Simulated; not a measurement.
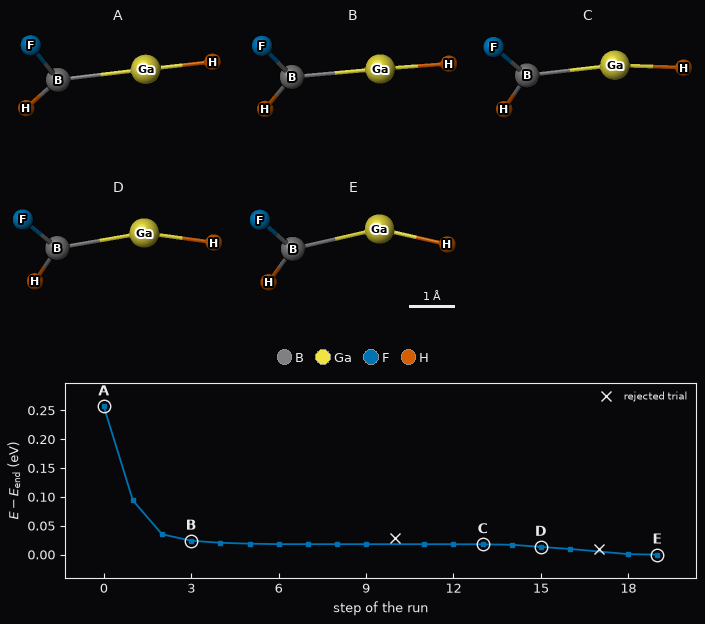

Frames of a relaxation of GaBH2F (multiplicity 2), marked on the history of the run. Style: ball-and-stick. Shown from a free direction.

Method: UKS PBE-D4/def2-SVP. Settings: force threshold 0.03 eV/Å; at most 250 steps.

**Describe the path.**

The energy falls by 0.257 eV in 17 accepted moves (19 points after the start). The largest force component goes from 3.4 to 0.021 eV/Å. The line search rejected the trial steps at points 10, 17 of the run, counted from 0. The forces were under the threshold at step 6 (counted from 0), but the run went on from there. The atom that moves furthest after the best rigid fit is the Ga atom (0.32 Å). Largest moves by element: Ga 0.32 Å, H 0.24 Å, B 0.16 Å, F 0.14 Å. Some distances before and after: B–F 1.440 → 1.340 Å, B–H 1.150 → 1.226 Å, Ga–H 1.530 → 1.585 Å, B–Ga 2.005 → 2.052 Å. Among the angles between lasting bonds that change: B–Ga–H 179.4° → 150.8°, Ga–B–H 131.6° → 116.4°, Ga–B–F 113.0° → 123.4°. The run took 14 s on 2 threads of Intel Xeon Platinum 8488C, on a shared host. From step 0 to 3: the B atom moves most (0.13 Å), energy −0.233 eV. From step 3 to 13: an H atom moves most (0.10 Å), energy −0.006 eV. From step 13 to 15: the Ga atom moves most (0.12 Å), energy −0.005 eV. From step 15 to 19: the Ga atom moves most (0.14 Å), energy −0.013 eV.

| step | E − E(0), eV | largest force component, eV/Å | note |
| --- | --- | --- | --- |
| 0 | 0.0000 | 3.4162 |  |
| 1 | -0.1630 | 1.5618 |  |
| 2 | -0.2216 | 0.5664 |  |
| 3 | -0.2328 | 0.0839 |  |
| 4 | -0.2363 | 0.1002 |  |
| 5 | -0.2378 | 0.0624 |  |
| 6 | -0.2387 | 0.0102 |  |
| 7 | -0.2387 | 0.0022 |  |
| 8 | -0.2387 | 0.0013 |  |
| 9 | -0.2387 | 0.0019 |  |
| 10 | -0.2276 | 0.5647 | rejected |
| 11 | -0.2388 | 0.0106 |  |
| 12 | -0.2388 | 0.0272 |  |
| 13 | -0.2390 | 0.0746 |  |
| 14 | -0.2397 | 0.2723 |  |
| 15 | -0.2435 | 0.3096 |  |
| 16 | -0.2470 | 0.3662 |  |
| 17 | -0.2468 | 0.2150 | rejected |
| 18 | -0.2560 | 0.0737 |  |
| 19 | -0.2568 | 0.0211 |  |
